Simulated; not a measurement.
**Run report: CH7BFNO, nudged elastic band (part 1 of 2)**

CH7BFNO, computed with RKS r2SCAN-D4/6-31G*.

The run did not end well. One setting was made poor on purpose. It belongs to a series of runs on one base structure; here: band between the two ends.

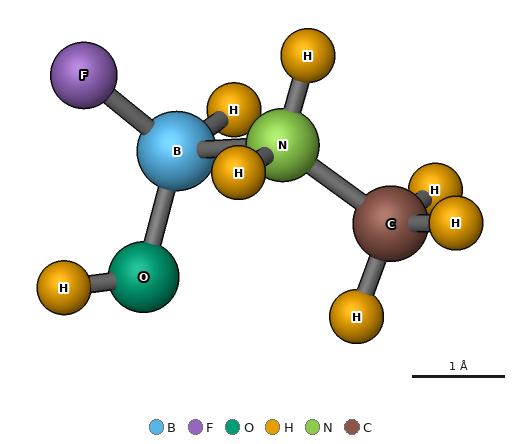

Fig. 1: The structure as given in the input (ball-and-stick view, seen at a tilt).

What the run reported:

```json
{"quantity": "outcome", "value": "not converged"}
{"quantity": "highest image above the start (band not converged)", "value": "1.380 eV"}
{"quantity": "highest image above the end", "value": "0.395 eV"}
{"quantity": "hardware", "value": "2 threads of Arm Neoverse V2, 24 GiB of memory available, shared host"}
{"quantity": "wall time", "value": "3.1 min (CPU time 6 min)"}
{"quantity": "peak memory", "value": "0.15 GiB"}
```

What went wrong:

The run did not converge: “NEB band did not converge after 10 iterations: max|band force component| = 1.64e0 eV/Å (threshold 5.0e-2); raise `neb.max_iterations` in a new run, which can start from the last band evaluated (`neb.initial_path`, with `crystal.atoms` and `neb.final_atoms` set to its first and last images), add images, or start from endpoints closer to local minima …” Its last values aren't those of a finished run. A deliberately poor setting: few iterations.

Input file:
```yaml
crystal:
  periodic: [false, false, false]
  atoms:
    - { symbol: B, position_ang: [-0.005228, 0.111591, -0.04128] }
    - { symbol: F, position_ang: [0.149556, -0.781806, 1.022208] }
    - { symbol: O, position_ang: [1.149012, 0.258473, -0.859181] }
    - { symbol: H, position_ang: [1.87628, -0.218609, -0.434172] }
    - { symbol: H, position_ang: [-1.058427, 0.032714, -0.64857] }
    - { symbol: "N", position_ang: [-0.169011, 1.600203, 0.789564] }
    - { symbol: H, position_ang: [0.65753, 1.701317, 1.383505] }
    - { symbol: C, position_ang: [-0.291451, 2.750354, -0.12942] }
    - { symbol: H, position_ang: [-1.192475, 2.606344, -0.730742] }
    - { symbol: H, position_ang: [-0.346228, 3.703709, 0.406909] }
    - { symbol: H, position_ang: [0.576698, 2.727386, -0.79112] }
    - { symbol: H, position_ang: [-0.975455, 1.539023, 1.414398] }
basis:
  gaussian: { orbitals: "6-31G*" }
hamiltonian:
  xc: r2scan
  dispersion: d4
neb:
  order_check: false
  images: 7
  f_tol: 0.05
  max_iterations: 10
  final_atoms:
    - { symbol: B, position_ang: [0.55189964, 0.47187387, -0.46249061] }
    - { symbol: F, position_ang: [-1.41520418, 0.49832118, 1.76439216] }
    - { symbol: O, position_ang: [1.65343346, -0.31264822, -0.25227989] }
    - { symbol: H, position_ang: [1.58403348, -1.14701321, -0.73288743] }
    - { symbol: H, position_ang: [-0.34403321, 0.1620668, -1.19869379] }
    - { symbol: "N", position_ang: [0.47097284, 1.69278776, 0.26458479] }
    - { symbol: H, position_ang: [1.30037403, 1.99411585, 0.76866045] }
    - { symbol: C, position_ang: [-0.5047259, 2.74731546, 0.00212527] }
    - { symbol: H, position_ang: [-1.38620086, 2.29781502, -0.46184719] }
    - { symbol: H, position_ang: [-0.82338574, 3.22381395, 0.93644287] }
    - { symbol: H, position_ang: [-0.10623186, 3.51854814, -0.67032441] }
    - { symbol: H, position_ang: [-0.61013071, 0.88370239, 1.42441678] }
  initial_path:
    images:
      - { positions_ang: [[-0.005228, 0.111591, -0.04128], [0.149556, -0.781806, 1.022208], [1.149012, 0.258473, -0.859181], [1.87628, -0.218609, -0.434172], [-1.058427, 0.032714, -0.64857], [-0.169011, 1.600203, 0.789564], [0.65753, 1.701317, 1.383505], [-0.291451, 2.750354, -0.12942], [-1.192475, 2.606344, -0.730742], [-0.346228, 3.703709, 0.406909], [0.576698, 2.727386, -0.79112], [-0.975455, 1.539023, 1.414398]] }
      - { positions_ang: [[-0.01252186, 0.08758096, -0.0587693], [0.08510044, -0.61641991, 1.15455388], [1.16579591, 0.20196257, -0.83497312], [1.78075958, -0.39223831, -0.57132788], [-1.05310192, 0.0490551, -0.67307842], [-0.10813615, 1.6282255, 0.74667245], [0.60106526, 1.73646457, 1.43952527], [-0.30215449, 2.78292729, -0.14075728], [-1.03747081, 2.59490923, -0.8507265], [-0.56772108, 3.61387052, 0.37628142], [0.55574274, 2.9506943, -0.64276641], [-0.73655662, 1.39366719, 1.4374649]] }
      - { positions_ang: [[-0.01981573, 0.06357093, -0.07625859], [0.02064488, -0.45103383, 1.28689975], [1.18257982, 0.14545214, -0.81076525], [1.68523916, -0.56586763, -0.70848375], [-1.04777684, 0.06539619, -0.69758685], [-0.04726129, 1.656248, 0.7037809], [0.54460052, 1.77161214, 1.49554553], [-0.31285799, 2.81550057, -0.15209455], [-0.88246662, 2.58347447, -0.970711], [-0.78921415, 3.52403205, 0.34565383], [0.53478748, 3.1740026, -0.49441282], [-0.49765823, 1.24831137, 1.46053179]] }
      - { positions_ang: [[-0.02710959, 0.03956089, -0.09374789], [-0.04381068, -0.28564774, 1.41924563], [1.19936372, 0.08894171, -0.78655737], [1.58971874, -0.73949694, -0.84563963], [-1.04245175, 0.08173729, -0.72209527], [0.01361356, 1.68427049, 0.66088935], [0.48813578, 1.80675971, 1.5515658], [-0.32356148, 2.84807386, -0.16343183], [-0.72746242, 2.5720397, -1.0906955], [-1.01070723, 3.43419357, 0.31502625], [0.51383222, 3.3973109, -0.34605923], [-0.25875985, 1.10295556, 1.48359869]] }
      - { positions_ang: [[-0.03440346, 0.01555085, -0.11123718], [-0.10826625, -0.12026166, 1.5515915], [1.21614763, 0.03243128, -0.7623495], [1.49419831, -0.91312625, -0.9827955], [-1.03712667, 0.09807839, -0.7466037], [0.07448841, 1.71229299, 0.61799781], [0.43167104, 1.84190728, 1.60758606], [-0.33426498, 2.88064715, -0.1747691], [-0.57245823, 2.56060494, -1.21068], [-1.2322003, 3.3443551, 0.28439866], [0.49287696, 3.62061919, -0.19770564], [-0.01986147, 0.95759974, 1.50666558]] }
      - { positions_ang: [[0.11217232, 0.12963161, -0.19905054], [-0.43500073, 0.03438405, 1.60479167], [1.32546909, -0.0538386, -0.6348321], [1.51665711, -0.97159799, -0.92031848], [-0.86385331, 0.11407549, -0.85962622], [0.17360952, 1.70741668, 0.52964455], [0.64884678, 1.87995942, 1.39785466], [-0.37688021, 2.84731423, -0.13054551], [-0.77589389, 2.49490746, -1.02347179], [-1.12999666, 3.31421981, 0.44740971], [0.34309975, 3.59510143, -0.31586033], [-0.16742878, 0.93912541, 1.48610338]] }
      - { positions_ang: [[0.25874809, 0.24371236, -0.2868639], [-0.76173521, 0.18902976, 1.65799183], [1.43479054, -0.14010847, -0.50731469], [1.5391159, -1.03006973, -0.85784147], [-0.69057994, 0.1300726, -0.97264874], [0.27273062, 1.70254038, 0.4412913], [0.86602253, 1.91801156, 1.18812326], [-0.41949544, 2.8139813, -0.08632192], [-0.97932954, 2.42920998, -0.83626359], [-1.02779302, 3.28408452, 0.61042076], [0.19332255, 3.56958367, -0.43401502], [-0.31499609, 0.92065107, 1.46554118]] }
      - { positions_ang: [[0.40532387, 0.35779312, -0.37467726], [-1.0884697, 0.34367547, 1.711192], [1.544112, -0.22637834, -0.37979729], [1.56157469, -1.08854147, -0.79536445], [-0.51730657, 0.1460697, -1.08567126], [0.37185173, 1.69766407, 0.35293804], [1.08319828, 1.95606371, 0.97839186], [-0.46211067, 2.78064838, -0.04209832], [-1.1827652, 2.3635125, -0.64905539], [-0.92558938, 3.25394923, 0.77343181], [0.04354534, 3.5440659, -0.55216972], [-0.4625634, 0.90217673, 1.44497898]] }
      - { positions_ang: [[0.55189964, 0.47187387, -0.46249061], [-1.41520418, 0.49832118, 1.76439216], [1.65343346, -0.31264822, -0.25227989], [1.58403348, -1.14701321, -0.73288743], [-0.34403321, 0.1620668, -1.19869379], [0.47097284, 1.69278776, 0.26458479], [1.30037403, 1.99411585, 0.76866045], [-0.5047259, 2.74731546, 0.00212527], [-1.38620086, 2.29781502, -0.46184719], [-0.82338574, 3.22381395, 0.93644287], [-0.10623186, 3.51854814, -0.67032441], [-0.61013071, 0.88370239, 1.42441678]] }
```

Launch command:
```bash
dft run input.yaml --threads 2 --pin off --max-ram 3072MiB --backend cpu --events-out ev --progress --plain --runs-dir out
```

What the program printed:
```
Engine: dft, aarch64-unknown-linux-gnu
Functional definition: r2SCAN
  parameter k0 = 0.174
  parameter k1 = 0.065
  parameter a1 = 4.9479
  exchange = r2scan_x(k0 = k0, k1 = k1, a1 = a1)
  correlation = r2scan_c
1071 factors; their error is unknown
mean field evaluation 1: about -8071.9777 eV, gradient 6.6e1 eV
mean field evaluation 2: about -8062.7899 eV, gradient 9.5e1 eV
mean field evaluation 4: about -8079.8520 eV, gradient 4.2e0 eV
mean field evaluation 8: about -8079.8219 eV, gradient 3.4e-1 eV
mean field evaluation 16: about -8079.8221 eV, gradient 1.2e-5 eV
mean field -8079.82207713 eV, -296.9279846344 hartree, gradient 1.2e-5 eV, S^2 0.000000; 0 other end points of the search recorded, 0 dependent functions left out
the calculation of the forces begins
reference -8079.82208340 eV, -296.9279848648 hartree; 21, 21 occupied and 68, 68 virtual orbitals, 1071 factors
1071 factors; their error is unknown
mean field evaluation 32: about -8078.8388 eV, gradient 2.6e-3 eV
mean field -8078.83875166 eV, -296.8918480900 hartree, gradient 9.7e-6 eV, S^2 0.000000; 0 other end points of the search recorded, 0 dependent functions left out
[... from here on the field's lines of each further geometry are left out, up to the last ...]
NEB iter   1: max|band force component| = 7.684e0 eV/Å  barrier→ = 5.7201 eV  barrier← = 4.7352 eV  Δτ_max = 0.2000 Å  (251 SCF iters)
NEB iter   2: max|band force component| = 2.601e0 eV/Å  barrier→ = 3.1874 eV  barrier← = 2.2025 eV  Δτ_max = 0.2000 Å  (238 SCF iters)
NEB iter   3: max|band force component| = 2.097e0 eV/Å  barrier→ = 2.2808 eV  barrier← = 1.2959 eV  Δτ_max = 0.1927 Å  (219 SCF iters)
NEB iter   4: max|band force component| = 1.329e0 eV/Å  barrier→ = 1.6942 eV  barrier← = 0.7093 eV  Δτ_max = 0.1950 Å  (203 SCF iters)
NEB iter   5: max|band force component| = 1.493e0 eV/Å  barrier→ = 1.4403 eV  barrier← = 0.4554 eV  Δτ_max = 0.0999 Å  (199 SCF iters)
NEB iter   6: max|band force component| = 1.386e0 eV/Å  barrier→ = 1.4267 eV  barrier← = 0.4418 eV  Δτ_max = 0.1011 Å  (202 SCF iters)
NEB iter   7: max|band force component| = 8.380e-1 eV/Å  barrier→ = 1.3659 eV  barrier← = 0.3810 eV  Δτ_max = 0.1983 Å  (199 SCF iters)
NEB iter   8: max|band force component| = 1.102e0 eV/Å  barrier→ = 1.3142 eV  barrier← = 0.3293 eV  Δτ_max = 0.1003 Å  (210 SCF iters)
NEB iter   9: max|band force component| = 2.943e-1 eV/Å  barrier→ = 1.3030 eV  barrier← = 0.3181 eV  CI = image 5  Δτ_max = 0.2000 Å  (201 SCF iters)
the calculation of the forces begins
reference -8078.77674311 eV, -296.8895693176 hartree; 21, 21 occupied and 68, 68 virtual orbitals, 1071 factors
these checks for a lower state are left out or cut short: starts, cluster_reference, orbital_swaps, neighbouring_geometries, increment
1071 factors; their error is unknown
mean field -8078.82745744 eV, -296.8914330351 hartree, gradient 1.9e-5 eV, S^2 0.000000; 0 other end points of the search recorded, 0 dependent functions left out
the calculation of the forces begins
reference -8078.82746372 eV, -296.8914332656 hartree; 21, 21 occupied and 68, 68 virtual orbitals, 1071 factors
NEB iter  10: max|band force component| = 1.641e0 eV/Å  barrier→ = 1.3797 eV  barrier← = 0.3948 eV  CI = image 5  Δτ_max = 0.1005 Å  (204 SCF iters)
```

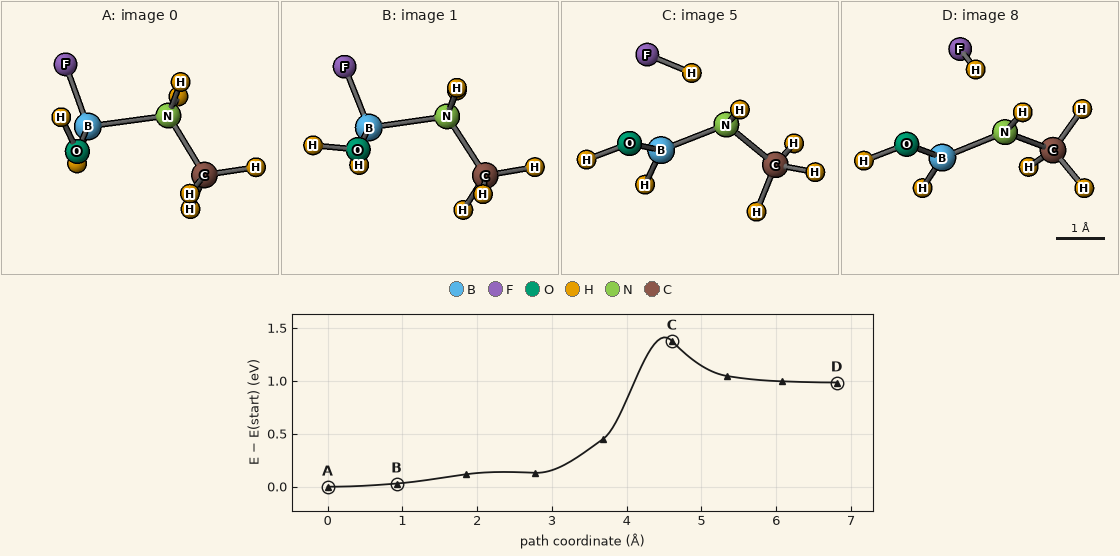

Fig. 2: Images of the last band (counted from 0; ball-and-stick, seen at a tilt) above the energy along the path; the line is a cubic interpolation that uses the forces. The highest image is number 5, 1.380 eV above the start and 0.395 eV above the end (the climbing image); the end lies 0.985 eV above the start. The path is 6.81 Å long. The band had not converged after 10 iterations.
